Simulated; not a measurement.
# Layer-resolved density of states of 2H-MoOS bilayer, like faces together

The density of states of 2H-MoOS bilayer, like faces together, projected onto the atoms of each layer (LDA, 18 × 18 k-points in the plane). Symbols along the top name the layers, the dashed line is the valence edge. The brightest or darkest 1 % of values share one colour.

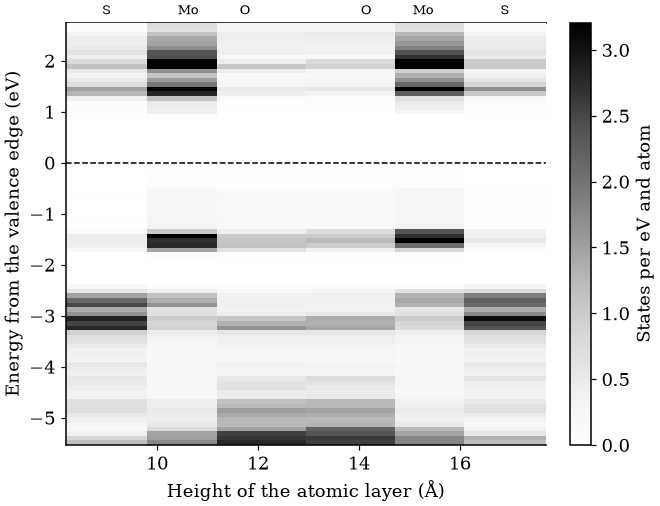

On this mesh of k-points the gap is 0.84 eV, and no layer has states in it. In the top 1 eV of the valence band the Mo layers at 10.6 and 15.3 Å have the most states per atom (0.14 per eV), in the lowest 1 eV of the conduction band the Mo layer at 10.6 Å (1.25). Only some of the empty bands were computed, so the map stops below the last of them and may lack states near its top. Whether such a sheet can be made isn't tested here.

Measured cost: 25 s on 2 threads of Intel Xeon 6975P-C (Granite Rapids), shared host (SCF, bands and DOS, LDA, MoSO, 6 atoms, k-mesh 18×18×1, cutoff 420 eV).
